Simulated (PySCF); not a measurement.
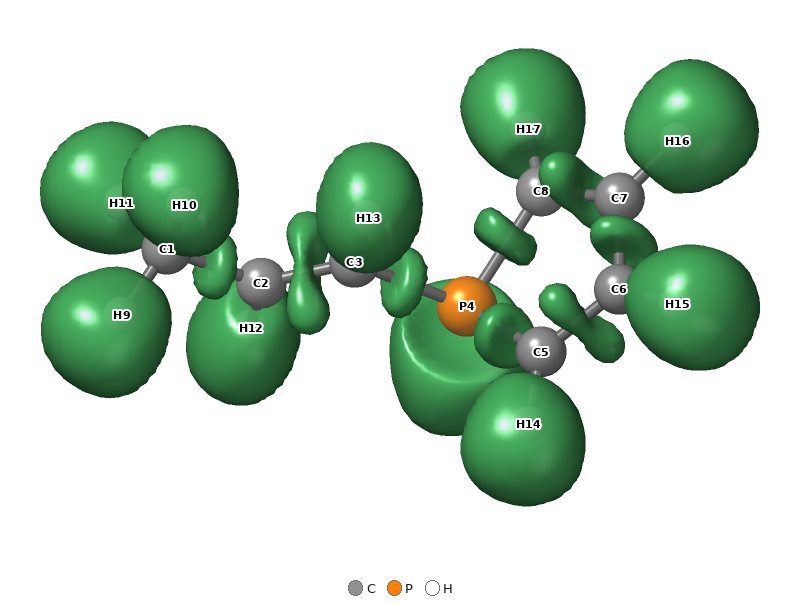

*C7H9P (SMILES C/C=C/p1cccc1). Isosurface of the electron localisation function at 0.85 (green), seen at a tilt. Core shells and regions of very low density are left out.*

Geometry: GFN2-xTB.

Level of theory: wB97X-D/def2-SVPD, SCF density, gas phase in PySCF 2.14.0.

Input file:

```
{"job": {"kind": "uv", "xc": "wB97X-D", "basis": "def2-SVPD", "nstates": 8, "ntriplets": 3}, "charge": 0, "multiplicity": 1}
C      3.246021     0.100947     0.354567
C      2.004415    -0.402162    -0.298430
C      0.775448    -0.066212     0.067553
P     -0.703457    -0.719473    -0.777828
C     -1.656674     0.806289    -0.946878
C     -2.702248     0.824704    -0.101135
C     -2.733918    -0.288071     0.812386
C     -1.711743    -1.148717     0.659249
H      3.864786     0.623854    -0.374157
H      3.014666     0.779499     1.172007
H      3.828907    -0.734287     0.741953
H      2.150736    -1.087024    -1.124050
H      0.593028     0.615681     0.889671
H     -1.457375     1.539077    -1.710541
H     -3.451975     1.600789    -0.073438
H     -3.508565    -0.385977     1.557720
H     -1.559051    -2.046888     1.233906
```

Run with:

```sh
OMP_NUM_THREADS=1 python probes_run.py task.json out
```

Q: What do the ELF domains correspond to?

A: The surface consists of five regions between bonded C–C atoms (shared pairs), three regions between bonded C–P atoms (shared pairs), nine regions around hydrogen nuclei and one lobe on P, pointing away from the bonds (lone pairs).

Values along some short contacts:
C–C (1.33 Å): the ELF peaks at about 0.95 between the atoms: a multiple bond. C–P (1.81 Å): the ELF peaks at about 0.95 between the atoms, as expected for a shared electron pair.

Timing: the TDDFT wB97X-D/def2-SVPD run behind this (17 atoms in its input) needed 2.4 min (wall time) on one thread (processor not recorded).
